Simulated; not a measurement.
# Charge states of H_i in MgS

An H interstitial, placed at a bond centre next to S (H_i) in MgS (F4̄3m), in a supercell of 54 atoms, by r²SCAN. Formation energies are given with chemical potentials of the pure elements. The solid line is the lowest formation energy, dotted lines continue each charge state, and the slope is the charge.

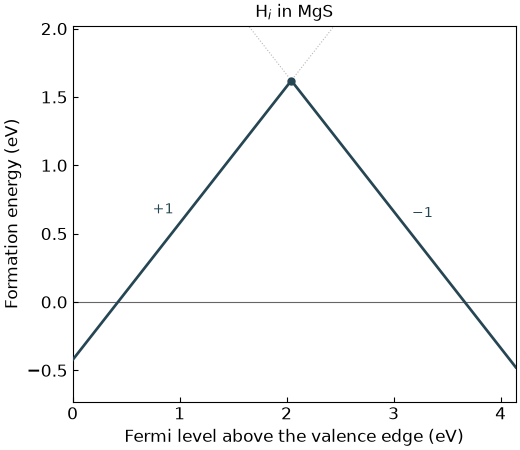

## Read from the plot

1. Which charge state is the lowest with the Fermi level 3.3 eV above the valence edge, and what does the defect cost there?
2. Where is the level ε(+1/−1)?

## Answers

1. −1, at 0.36 eV.
2. 2.04 eV above the valence edge, which is 2.10 eV below the conduction edge.

Where a line runs below zero the crystal would take up the defect until the Fermi level has moved. Charge states from +1 to −1 were run. Only this site was run; in some charge states another one may be lower. Charged states carry corrections for the periodic images and the potential's zero, of up to 0.31 eV. The gap is 4.14 eV in r²SCAN, as a rule still less than the measured one. H is taken from the pure element. If one of its compounds is more stable under these conditions, the defect costs more, by the same amount in every charge state. Whether MgS takes this structure at room conditions isn't tested here.

Unless a measurement is named, the values are calculated.

Wall times in the study that this comes from, which may hold more runs than are used here, all on 8 threads of Intel Xeon Platinum 8375C at 2.90GHz (Ice Lake), shared host:

| run | level | formula | atoms | charge | k-mesh | cutoff | runs | wall time |
| --- | --- | --- | --- | --- | --- | --- | --- | --- |
| relaxation of atoms | r2SCAN | Mg27HS27 | 55 | -1 | 1×1×1 | 500 eV | 1 | 3.5 min |
| relaxation of atoms | r2SCAN, spin-polarised | Mg27HS27 | 55 | 0 | 1×1×1 | 500 eV | 1 | 9.8 min |
| relaxation of atoms | r2SCAN | Mg27HS27 | 55 | +1 | 1×1×1 | 500 eV | 1 | 99 s |
| relaxation of atoms and bands | r2SCAN | MgS | 2 | 0 | 3×3×3 | 500 eV | 1 | 3 s |
| SCF, from a saved state | r2SCAN | Mg27HS27 | 55 | -1 | 2×2×2 | 500 eV | 1 | 65 s |
| SCF, from a saved state | r2SCAN, spin-polarised | Mg27HS27 | 55 | 0 | 2×2×2 | 500 eV | 2 | 2.9 to 3.3 min each |
| SCF and fields at the nuclei, from a saved state | r2SCAN, spin-polarised | Mg27HS27 | 55 | 0 | 2×2×2 | 500 eV | 1 | 3 min |
| SCF, from a saved state | r2SCAN | Mg27HS27 | 55 | +1 | 2×2×2 | 500 eV | 1 | 62 s |
| SCF and bands | r2SCAN | MgS | 2 | 0 | 6×6×6 | 500 eV | 1 | 2.5 s |
| place-levels (post-processing) | r2SCAN | Mg27HS27 | 55 | 0 | – | – | 1 | 0.34 s |

Each time is that of one step. Some steps read the files of earlier runs, which need not all be listed here.
